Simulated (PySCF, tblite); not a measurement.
# PN: changes of charge

What do calculations give for the changes of charge of PN (`N#P`)?

Programs: tblite 0.8.0 and PySCF 2.14.0, with routines of our own; each step states its level. All values are computed. Atoms count from 0.

### 1 The starting structure

2 atoms, charge 0, multiplicity 1; geometry from: start built from the parent or by distance geometry.

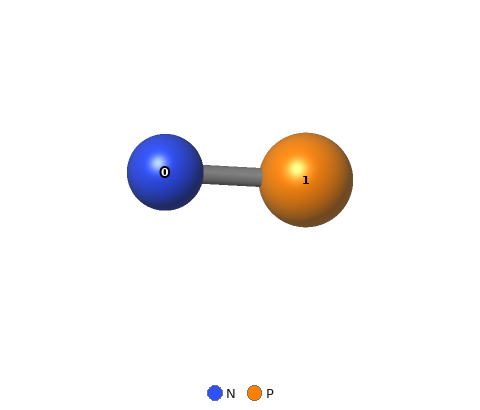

The starting geometry (nitrogen blue, phosphorus orange).

### 2 Geometry optimisation with GFN2-xTB

Job settings and geometry (Å):

```
{"job": {"kind": "relax", "xc": "GFN2-xTB", "basis": "xTB"}, "charge": 0, "multiplicity": 1}
N      0.758300    -0.006100    -0.005300
P     -0.752800     0.008700    -0.023000
```

Run with:

```bash
> OMP_NUM_THREADS=1 python redox_run.py task.json out
```

This one command runs all jobs of the session in turn.

Output:

```text
step      E/eV     max force
  0    -146.64800    3.950
  1    -146.57198    6.705
  2    -146.75384    0.954
  3    -146.75896    0.195
  4    -146.75917    0.008
```

Hardware: 1 thread of Arm Neoverse V1, shared host.

Relaxation path: (the energy doesn't fall at every step)

```csv
step,energy from step 0 (eV),largest force (eV/Å)
0,0.0000,3.9505
1,0.0760,6.7048
2,-0.1058,0.9541
3,-0.1110,0.1950
4,-0.1112,0.0080
```

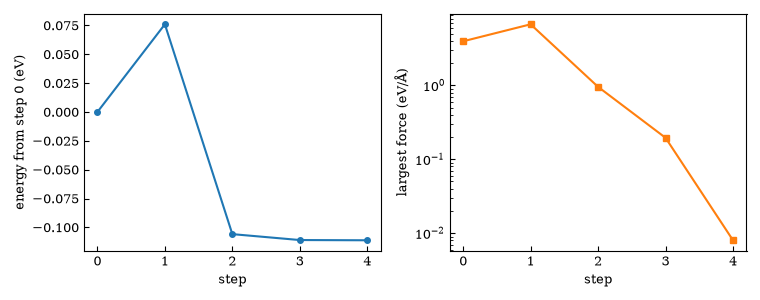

Energy and largest force along the relaxation.

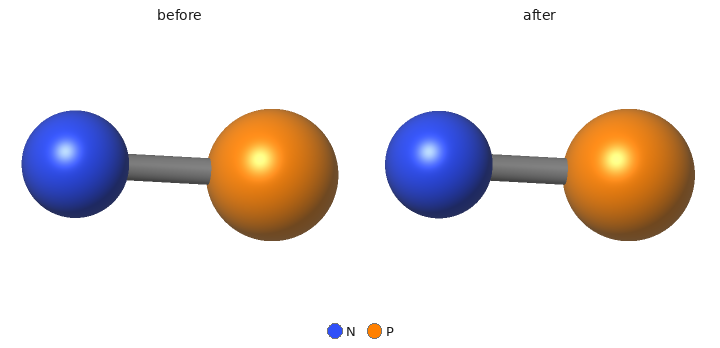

Before and after, at one scale.

The bond:

```csv
bond,before (Å),after (Å),change (Å)
N0–P1,1.511,1.458,-0.053
```

The end geometry stands in the next job.

### 3 Vibrational analysis with GFN2-xTB

Job settings and geometry (Å):

```
{"job": {"kind": "ir", "xc": "GFN2-xTB", "basis": "xTB"}, "charge": 0, "multiplicity": 1}
N      0.731842    -0.005859    -0.005592
P     -0.726328     0.008395    -0.022705
```

Output:

```text
mode    cm-1     km/mol
  1    1593.2     14.04
ZPE 9.530  H(298)-E 18.215  G(298)-E -44.591 kJ/mol  S 210.65 J/(mol K)
```

Which atoms move in the most intense modes:

```csv
cm⁻¹,km/mol,atoms
1593,14.0,"N0 69 %, P1 31 %"
```

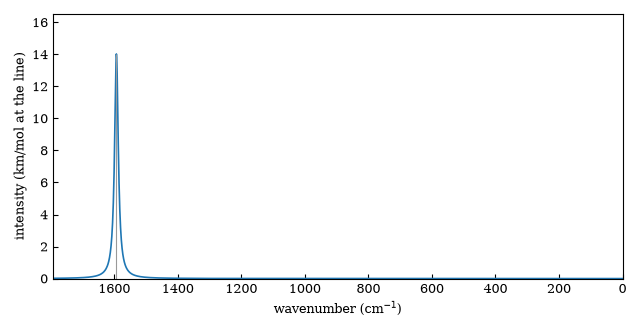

The infrared spectrum from these modes, unscaled. Lines are broadened to a width of 14 cm⁻¹ (Lorentzian).

### 4 Geometry optimisation at PBE0-D3(BJ)/ma-def2-SVP

Job settings and geometry (Å):

```
{"job": {"xc": "PBE0", "basis": "ma-def2-SVP", "d3": "d3bj", "grid": 1, "kind": "geom"}, "charge": 0, "multiplicity": 1}
N      0.731842    -0.005859    -0.005592
P     -0.726328     0.008395    -0.022705
```

Output:

```text
step   0  E = -395.71669851  max force = 0.047068
step   1  E = -395.71800643  max force = 0.005595
step   2  E = -395.71802673  max force = 0.000472
step   3  E = -395.71802684  max force = 0.000004
optimisation converged
```

It took 1.4 s on 1 thread of Arm Neoverse V1, shared host.

Along the way:

```csv
step,energy from step 0 (eV),largest force component (eV/Å)
0,0.0000,2.4203
1,-0.0356,0.2877
2,-0.0361,0.0243
3,-0.0361,0.0002
```

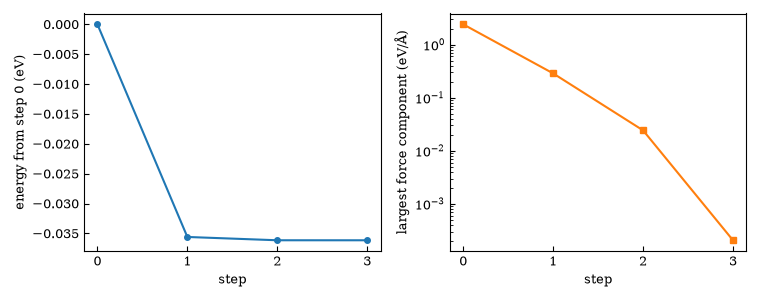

Energy and largest force along the relaxation.

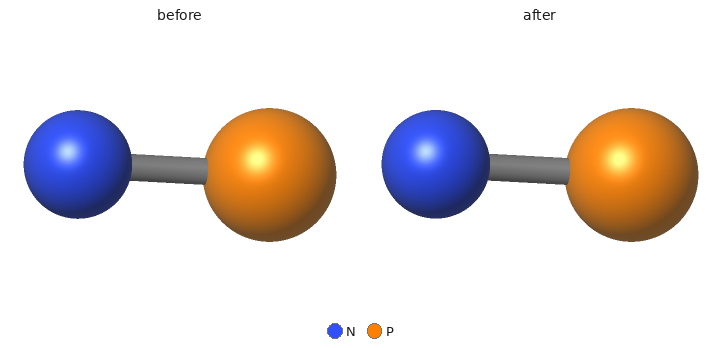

The geometry before (left) and after (right).

The bond:

```csv
bond,before (Å),after (Å),change (Å)
N0–P1,1.458,1.489,+0.031
```

The next job starts from the end point, and lists it.

```csv
at the end point,value
point group (found at 0.08 Å tolerance),Cinfv
"rotational constants (GHz, main isotopes)","23.631, 23.631"
dipole moment (D),2.84
```

### 5 Harmonic vibrations (PN): PBE0-D3(BJ)/ma-def2-SVP

Job settings and geometry (Å):

```
{"job": {"xc": "PBE0", "basis": "ma-def2-SVP", "d3": "d3bj", "grid": 2, "kind": "hessian"}, "charge": 0, "multiplicity": 1}
N      0.747260    -0.006140    -0.005332
P     -0.741755     0.008556    -0.022962
```

Output:

```text
coarse grid: 2688 points
cycle   1  E = -395.6002991773  dE =  1.057e-01  |g| = 5.090e-01  |ddm| = 1.717e+00
cycle   2  E = -394.9224463454  dE =  6.779e-01  |g| = 1.560e+00  |ddm| = 1.997e+00
cycle   3  E = -395.6763973453  dE = -7.540e-01  |g| = 2.320e-02  |ddm| = 1.568e+00
cycle   4  E = -395.6765314082  dE = -1.341e-04  |g| = 1.203e-02  |ddm| = 5.190e-02
cycle   5  E = -395.6765691216  dE = -3.771e-05  |g| = 3.430e-03  |ddm| = 1.275e-02
cycle   6  E = -395.6765722649  dE = -3.143e-06  |g| = 7.478e-04  |ddm| = 3.525e-03
final grid: 22920 points
cycle   7  E = -395.7180185528  dE =  3.868e-06  |g| = 5.742e-03  |ddm| = 1.628e-02
cycle   8  E = -395.7179398106  dE =  7.874e-05  |g| = 1.846e-02  |ddm| = 1.759e-02
cycle   9  E = -395.7180267405  dE = -8.693e-05  |g| = 2.916e-04  |ddm| = 1.375e-02
cycle  10  E = -395.7180267652  dE = -2.469e-08  |g| = 2.398e-05  |ddm| = 3.198e-04
cycle  11  E = -395.7180267653  dE = -1.648e-10  |g| = 9.394e-06  |ddm| = 3.254e-05
cycle  12  E = -395.7180267653  dE = -2.444e-11  |g| = 3.867e-07  |ddm| = 1.227e-05
converged SCF energy = -395.7180267653

mode    cm-1
  1    1423.6
ZPE 8.515  H(298)-E 17.209  G(298)-E -45.710 kJ/mol  S 211.03 J/(mol K)
```

Wall time 2.4 s (1 thread of Arm Neoverse V1, shared host).

Zero-point energy 8.52 kJ/mol (xTB gave 9.53).

### 6 Single point (PN): wB97X-D3(BJ)/ma-def2-TZVP

Geometry: PBE0-D3(BJ)/ma-def2-SVP.

Job settings and geometry (Å):

```
{"job": {"kind": "sp", "xc": "wB97X", "basis": "ma-def2-TZVP", "d3": "d3bj", "grid": 2}, "charge": 0, "multiplicity": 1}
N      0.747260    -0.006140    -0.005332
P     -0.741755     0.008556    -0.022962
```

Output:

```text
coarse grid: 2688 points
cycle   1  E = -396.0658826115  dE = -3.736e-02  |g| = 4.321e-01  |ddm| = 1.310e+00
cycle   2  E = -395.9714083679  dE =  9.447e-02  |g| = 7.836e-01  |ddm| = 7.890e-01
cycle   3  E = -396.1150882524  dE = -1.437e-01  |g| = 2.875e-02  |ddm| = 4.617e-01
cycle   4  E = -396.1152753096  dE = -1.871e-04  |g| = 1.083e-02  |ddm| = 4.314e-02
cycle   5  E = -396.1153077527  dE = -3.244e-05  |g| = 1.747e-03  |ddm| = 1.005e-02
cycle   6  E = -396.1153096620  dE = -1.909e-06  |g| = 7.467e-04  |ddm| = 3.371e-03
final grid: 22920 points
cycle   7  E = -396.1140220544  dE = -7.014e-06  |g| = 9.708e-04  |ddm| = 1.142e-02
cycle   8  E = -396.1140219926  dE =  6.188e-08  |g| = 1.296e-03  |ddm| = 1.401e-03
cycle   9  E = -396.1140223613  dE = -3.688e-07  |g| = 2.334e-04  |ddm| = 7.990e-04
cycle  10  E = -396.1140223821  dE = -2.073e-08  |g| = 5.016e-05  |ddm| = 2.744e-04
cycle  11  E = -396.1140223835  dE = -1.407e-09  |g| = 2.012e-05  |ddm| = 8.207e-05
converged SCF energy = -396.1140223835
```

Wall time 0.59 s (1 thread of Arm Neoverse V1, shared host).

### 7 Single point (PN+ (doublet)): wB97X-D3(BJ)/ma-def2-TZVP

Geometry: PBE0-D3(BJ)/ma-def2-SVP, that of another charge or spin state.

Job settings and geometry (Å):

```
{"job": {"kind": "sp", "xc": "wB97X", "basis": "ma-def2-TZVP", "d3": "d3bj", "grid": 2}, "charge": 1, "multiplicity": 2}
N      0.747260    -0.006140    -0.005332
P     -0.741755     0.008556    -0.022962
```

Output:

```text
final grid: 22920 points
cycle   1  E = -395.6742024601  dE = -1.195e-10  |g| = 1.992e-05  |ddm| = 2.741e-05
converged SCF energy = -395.6742024601
```

It took 2.8 s on 1 thread of Arm Neoverse V1, shared host.

### 8 Relaxing the molecule with GFN2-xTB

This step treats PN+ (doublet), labelled `N#[P+]` (the label fixes atoms and charge, not where charge and spin sit).

Job settings and geometry (Å):

```
{"job": {"kind": "relax", "xc": "GFN2-xTB", "basis": "xTB"}, "charge": 1, "multiplicity": 2}
N      0.763500    -0.012300    -0.010600
P     -0.752500     0.017200    -0.046000
```

Output:

```text
step      E/eV     max force
  0    -130.98873    4.489
  1    -130.95416    6.999
  2    -131.14303    1.385
  3    -131.15408    0.308
  4    -131.15461    0.020
  5    -131.15461    0.000
```

Along the way: (the energy doesn't fall at every step)

```csv
step,energy from step 0 (eV),largest force (eV/Å)
0,0.0000,4.4891
1,0.0346,6.9992
2,-0.1543,1.3846
3,-0.1653,0.3081
4,-0.1659,0.0200
5,-0.1659,0.0000
```

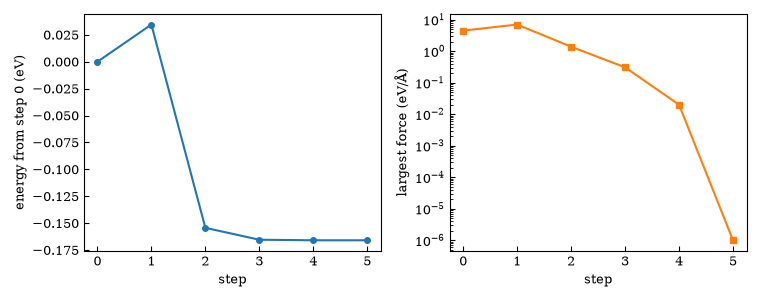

Energy and force, step by step.

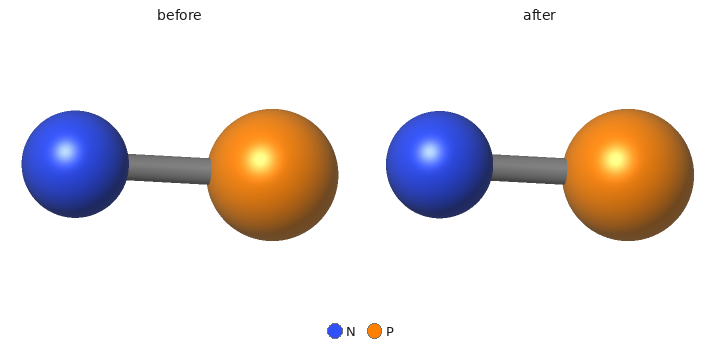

Before and after, at one scale.

The bond:

```csv
bond,before (Å),after (Å),change (Å)
N0–P1,1.517,1.450,-0.067
```

The final coordinates are the input of the step that follows.

### 9 Harmonic vibrations with GFN2-xTB

Job settings and geometry (Å):

```
{"job": {"kind": "ir", "xc": "GFN2-xTB", "basis": "xTB"}, "charge": 1, "multiplicity": 2}
N      0.730275    -0.011612    -0.011389
P     -0.719257     0.016564    -0.045202
```

Output:

```text
mode    cm-1     km/mol
  1    1593.6      4.08
ZPE 9.532  H(298)-E 18.217  G(298)-E -46.279 kJ/mol  S 216.32 J/(mol K)
```

The strongest bands and the atoms that carry them (share of the mass-weighted mode):

```csv
cm⁻¹,km/mol,atoms
1594,4.1,"N0 69 %, P1 31 %"
```

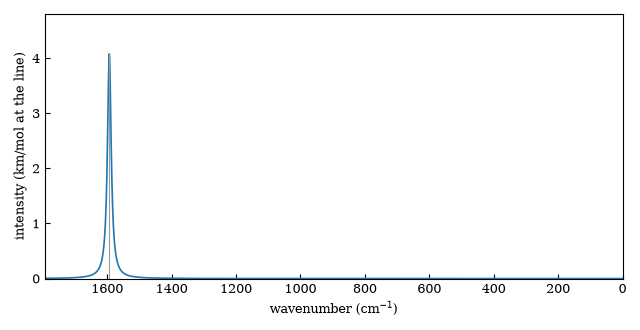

The infrared spectrum from these modes, unscaled. Lines are broadened to a width of 14 cm⁻¹ (Lorentzian).

### 10 Relaxing the molecule at PBE0-D3(BJ)/ma-def2-SVP

This step treats PN+ (doublet), labelled `N#[P+]` (the label fixes atoms and charge, not where charge and spin sit).

Job settings and geometry (Å):

```
{"job": {"xc": "PBE0", "basis": "ma-def2-SVP", "d3": "d3bj", "grid": 1, "kind": "geom"}, "charge": 1, "multiplicity": 2}
N      0.730275    -0.011612    -0.011389
P     -0.719257     0.016564    -0.045202
```

Output:

```text
step   0  E = -395.27977472  max force = 0.047758
step   1  E = -395.28115790  max force = 0.007088
step   2  E = -395.28119225  max force = 0.000671
step   3  E = -395.28119253  max force = 0.000005
optimisation converged
```

It took 1.7 s on 1 thread of Arm Neoverse V1, shared host.

Along the way:

```csv
step,energy from step 0 (eV),largest force component (eV/Å)
0,0.0000,2.4558
1,-0.0376,0.3645
2,-0.0386,0.0345
3,-0.0386,0.0003
```

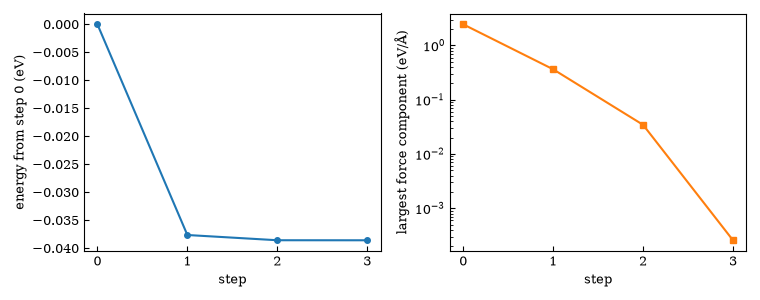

Energy and force, step by step.

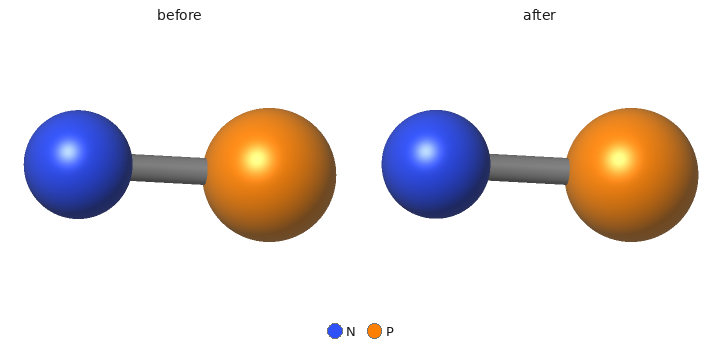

Before and after, at one scale.

The bond:

```csv
bond,before (Å),after (Å),change (Å)
N0–P1,1.450,1.483,+0.033
```

The end geometry stands in the next job.

```csv
at the end point,value
point group (found at 0.08 Å tolerance),Cinfv
"rotational constants (GHz, main isotopes)","23.838, 23.838"
⟨S²⟩,0.800
```

### 11 Harmonic vibrations (PN+ (doublet), N#[P+]): PBE0-D3(BJ)/ma-def2-SVP

Job settings and geometry (Å):

```
{"job": {"xc": "PBE0", "basis": "ma-def2-SVP", "d3": "d3bj", "grid": 2, "kind": "hessian"}, "charge": 1, "multiplicity": 2}
N      0.746460    -0.012154    -0.010905
P     -0.735574     0.017087    -0.045911
```

Output:

```text
coarse grid: 2688 points
cycle   1  E = -395.1691712519  dE =  5.463e-01  |g| = 2.742e-01  |ddm| = 1.253e+00
cycle   2  E = -394.8896882529  dE =  2.795e-01  |g| = 7.851e-01  |ddm| = 1.062e+00
cycle   3  E = -395.2333050045  dE = -3.436e-01  |g| = 9.416e-02  |ddm| = 6.349e-01
cycle   4  E = -395.2381358328  dE = -4.831e-03  |g| = 2.111e-02  |ddm| = 1.376e-01
cycle   5  E = -395.2391928117  dE = -1.057e-03  |g| = 9.433e-03  |ddm| = 6.145e-02
cycle   6  E = -395.2395967765  dE = -4.040e-04  |g| = 5.634e-03  |ddm| = 3.811e-02
cycle   7  E = -395.2398460528  dE = -2.493e-04  |g| = 3.187e-03  |ddm| = 3.629e-02
cycle   8  E = -395.2399358790  dE = -8.983e-05  |g| = 1.508e-03  |ddm| = 2.608e-02
cycle   9  E = -395.2399484655  dE = -1.259e-05  |g| = 2.884e-04  |ddm| = 1.321e-02
cycle  10  E = -395.2399485603  dE = -9.486e-08  |g| = 3.824e-05  |ddm| = 9.200e-04
final grid: 22920 points
cycle  11  E = -395.2811813245  dE =  2.720e-06  |g| = 3.924e-03  |ddm| = 1.173e-02
cycle  12  E = -395.2811115176  dE =  6.981e-05  |g| = 1.215e-02  |ddm| = 1.170e-02
cycle  13  E = -395.2811894674  dE = -7.795e-05  |g| = 1.465e-04  |ddm| = 8.986e-03
cycle  14  E = -395.2811895055  dE = -3.815e-08  |g| = 8.017e-05  |ddm| = 4.683e-04
cycle  15  E = -395.2811895145  dE = -9.014e-09  |g| = 1.724e-05  |ddm| = 2.224e-04
cycle  16  E = -395.2811895151  dE = -5.386e-10  |g| = 7.246e-06  |ddm| = 6.819e-05
cycle  17  E = -395.2811895152  dE = -1.531e-10  |g| = 3.817e-06  |ddm| = 2.275e-05
cycle  18  E = -395.2811895154  dE = -1.572e-10  |g| = 3.053e-06  |ddm| = 2.886e-05
cycle  19  E = -395.2811895157  dE = -2.746e-10  |g| = 1.660e-06  |ddm| = 7.595e-05
cycle  20  E = -395.2811895157  dE = -7.299e-11  |g| = 8.844e-07  |ddm| = 4.592e-05
converged SCF energy = -395.2811895157

mode    cm-1
  1    1386.1
ZPE 8.290  H(298)-E 16.987  G(298)-E -47.632 kJ/mol  S 216.74 J/(mol K)
```

Wall time 4.4 s (1 thread of Arm Neoverse V1, shared host).

Zero-point energy 8.29 kJ/mol (xTB gave 9.53).

### 12 Single point (PN): wB97X-D3(BJ)/ma-def2-TZVP

Geometry: PBE0-D3(BJ)/ma-def2-SVP, that of another charge or spin state.

Job settings and geometry (Å):

```
{"job": {"kind": "sp", "xc": "wB97X", "basis": "ma-def2-TZVP", "d3": "d3bj", "grid": 2}, "charge": 0, "multiplicity": 1}
N      0.746460    -0.012154    -0.010905
P     -0.735574     0.017087    -0.045911
```

Output:

```text
coarse grid: 2688 points
cycle   1  E = -396.0654804916  dE = -2.601e-02  |g| = 4.356e-01  |ddm| = 1.313e+00
cycle   2  E = -395.9714901692  dE =  9.399e-02  |g| = 7.847e-01  |ddm| = 7.959e-01
cycle   3  E = -396.1153143374  dE = -1.438e-01  |g| = 2.837e-02  |ddm| = 4.650e-01
cycle   4  E = -396.1154983601  dE = -1.840e-04  |g| = 1.062e-02  |ddm| = 4.317e-02
cycle   5  E = -396.1155293407  dE = -3.098e-05  |g| = 1.728e-03  |ddm| = 9.834e-03
cycle   6  E = -396.1155311741  dE = -1.833e-06  |g| = 7.294e-04  |ddm| = 3.336e-03
final grid: 22920 points
cycle   7  E = -396.1142483526  dE = -7.009e-06  |g| = 9.561e-04  |ddm| = 1.155e-02
cycle   8  E = -396.1142483113  dE =  4.125e-08  |g| = 1.246e-03  |ddm| = 1.375e-03
cycle   9  E = -396.1142486509  dE = -3.396e-07  |g| = 2.391e-04  |ddm| = 7.802e-04
cycle  10  E = -396.1142486720  dE = -2.109e-08  |g| = 4.990e-05  |ddm| = 2.739e-04
cycle  11  E = -396.1142486734  dE = -1.379e-09  |g| = 1.995e-05  |ddm| = 8.142e-05
converged SCF energy = -396.1142486734
```

Wall time 0.57 s (1 thread of Arm Neoverse V1, shared host).

### 13 Single point (PN+ (doublet), N#[P+]): wB97X-D3(BJ)/ma-def2-TZVP

Geometry: PBE0-D3(BJ)/ma-def2-SVP.

Job settings and geometry (Å):

```
{"job": {"kind": "sp", "xc": "wB97X", "basis": "ma-def2-TZVP", "d3": "d3bj", "grid": 2}, "charge": 1, "multiplicity": 2}
N      0.746460    -0.012154    -0.010905
P     -0.735574     0.017087    -0.045911
```

Output:

```text
final grid: 22920 points
cycle   1  E = -395.5367903393  dE =  6.324e-02  |g| = 5.582e-01  |ddm| = 4.897e-01
cycle   2  E = -395.1854649745  dE =  3.513e-01  |g| = 9.706e-01  |ddm| = 7.866e-01
cycle   3  E = -395.6702302835  dE = -4.848e-01  |g| = 5.801e-02  |ddm| = 5.600e-01
cycle   4  E = -395.6729079414  dE = -2.678e-03  |g| = 1.742e-02  |ddm| = 6.566e-02
cycle   5  E = -395.6736000279  dE = -6.921e-04  |g| = 1.127e-02  |ddm| = 3.277e-02
cycle   6  E = -395.6741400278  dE = -5.400e-04  |g| = 6.133e-03  |ddm| = 3.602e-02
cycle   7  E = -395.6743792098  dE = -2.392e-04  |g| = 3.421e-03  |ddm| = 2.794e-02
cycle   8  E = -395.6744591935  dE = -7.998e-05  |g| = 2.084e-03  |ddm| = 1.459e-02
cycle   9  E = -395.6744935037  dE = -3.431e-05  |g| = 7.887e-04  |ddm| = 1.154e-02
cycle  10  E = -395.6744976238  dE = -4.120e-06  |g| = 1.948e-04  |ddm| = 4.673e-03
cycle  11  E = -395.6744977477  dE = -1.238e-07  |g| = 4.846e-05  |ddm| = 7.977e-04
cycle  12  E = -395.6744977523  dE = -4.657e-09  |g| = 1.738e-05  |ddm| = 1.467e-04
converged SCF energy = -395.6744977523
```

It took 1.3 s on 1 thread of Arm Neoverse V1, shared host.

### 14 Single point (PN− (doublet)): wB97X-D3(BJ)/ma-def2-TZVP

Geometry: PBE0-D3(BJ)/ma-def2-SVP, that of another charge or spin state.

Job settings and geometry (Å):

```
{"job": {"kind": "sp", "xc": "wB97X", "basis": "ma-def2-TZVP", "d3": "d3bj", "grid": 2}, "charge": -1, "multiplicity": 2}
N      0.747260    -0.006140    -0.005332
P     -0.741755     0.008556    -0.022962
```

Output:

```text
final grid: 22920 points
cycle   1  E = -396.1094004649  dE = -1.321e-02  |g| = 1.741e-01  |ddm| = 4.811e-01
cycle   2  E = -396.0968944964  dE =  1.251e-02  |g| = 2.469e-01  |ddm| = 3.206e-01
cycle   3  E = -396.1226538502  dE = -2.576e-02  |g| = 2.680e-02  |ddm| = 1.442e-01
cycle   4  E = -396.1229710209  dE = -3.172e-04  |g| = 4.909e-03  |ddm| = 2.831e-02
cycle   5  E = -396.1230469846  dE = -7.596e-05  |g| = 2.454e-03  |ddm| = 3.265e-02
cycle   6  E = -396.1230757407  dE = -2.876e-05  |g| = 1.187e-03  |ddm| = 2.570e-02
cycle   7  E = -396.1230838866  dE = -8.146e-06  |g| = 6.300e-04  |ddm| = 1.175e-02
cycle   8  E = -396.1230866996  dE = -2.813e-06  |g| = 3.626e-04  |ddm| = 4.292e-03
cycle   9  E = -396.1230878202  dE = -1.121e-06  |g| = 1.649e-04  |ddm| = 2.216e-03
cycle  10  E = -396.1230880428  dE = -2.226e-07  |g| = 7.357e-05  |ddm| = 1.310e-03
cycle  11  E = -396.1230880831  dE = -4.035e-08  |g| = 2.805e-05  |ddm| = 7.121e-04
cycle  12  E = -396.1230880853  dE = -2.129e-09  |g| = 8.868e-06  |ddm| = 1.068e-04
converged SCF energy = -396.1230880853
```

Wall time 1.3 s (1 thread of Arm Neoverse V1, shared host).

(Continued in part 2 of 4.)
